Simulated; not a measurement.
**H$_{5}$PSn···H$_{2}$: density, localisation and related maps**

Input file:

```
crystal:
  periodic: [false, false, false]
  atoms:
    - { symbol: Sn, position_ang: [-0.582444, -0.042331, -0.406311] }
    - { symbol: H, position_ang: [0.059488, 0.14, 2.465326] }
    - { symbol: H, position_ang: [0.923127, 0.035443, 0.404863] }
    - { symbol: H, position_ang: [-0.727883, 1.266406, -1.504644] }
    - { symbol: H, position_ang: [-0.625395, -1.522896, -1.274528] }
    - { symbol: P, position_ang: [-2.477962, 0.094133, 1.179238] }
    - { symbol: H, position_ang: [-3.453808, -0.290552, 0.205088] }
    - { symbol: H, position_ang: [-2.313274, -1.244448, 1.64964] }
    - { symbol: H, position_ang: [-0.502348, 0.252144, 2.901528] }
basis:
  gaussian: { orbitals: def2-SVP }
hamiltonian:
  xc: pbe0
  dispersion: d4
relax:
  f_tol: 0.03
  max_steps: 50
output:
  orbitals: {}
```

Run with:

```sh
dft run input.yaml --threads 1 --pin off --max-ram 2048MiB --backend cpu --events-out ev --progress --plain --runs-dir out
```

The fields are those of the run's last geometry, not of the input's.

Core potentials replace the inner electrons of Sn.

Computed with RKS PBE0-D4/def2-SVP.

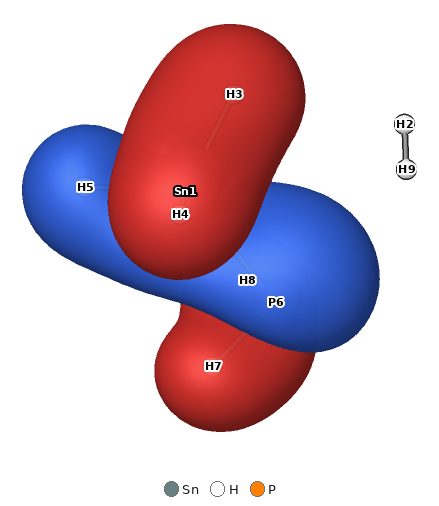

Figure 1. The HOMO−1 at ±0.06 Å⁻³ᐟ² (blue and red are the two phases), seen at a tilt.

**What is the character of this orbital?**

Its weight (Hirshfeld) is mainly on P6 (about 35 %), Sn1 (about 30 %), H3 (about 10 %), H4 (about 10 %) and H5 (about 5 %). Its energy is −8.72 eV.

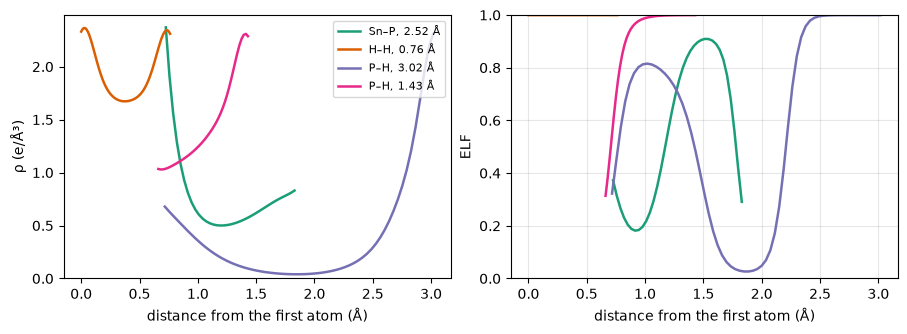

Figure 2. Electron density and electron localisation function along straight lines between neighbouring atoms. The curves leave out the atomic cores.

**Compare the contacts.**

Sn–P (2.52 Å): ρ is about 0.51 e/Å³ halfway; the ELF peaks at about 0.90 between the atoms; a shared electron pair.
H–H (0.76 Å): ρ is about 1.7 e/Å³ halfway; the ELF is about 1 at the midpoint.
P6···H9 (3.02 Å): the density falls to about 0.04 e/Å³ on the way; the ELF dips to about 0 between them (a weak contact between the two molecules).
P–H (1.43 Å): the density is about 1 e/Å³ at the midpoint; the ELF climbs to about 1 towards the hydrogen, as it does in any bond to H.

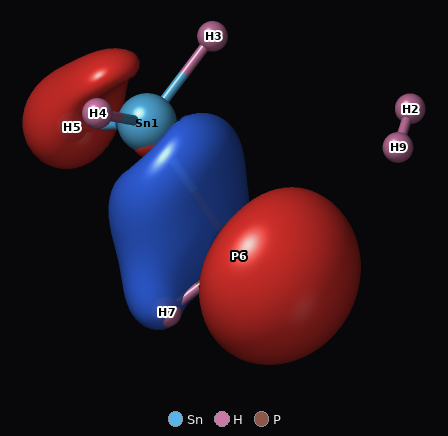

Figure 3. The HOMO at ±0.1 Å⁻³ᐟ² (red and blue are the two phases), seen across its widest extent.

**What is the character of this orbital?**

By Hirshfeld shares it lies mainly on P6 (about 65 %) and Sn1 (about 20 %). Its energy is −7.42 eV.

Timing: the PBE0-D4/def2-SVP relaxation behind this (9 atoms in its input) took 56 s of wall time on one thread of AMD EPYC 7R43 (Zen 3), with a peak memory of 0.17 GiB. The host was shared, so the time is rough. The program was a development build.
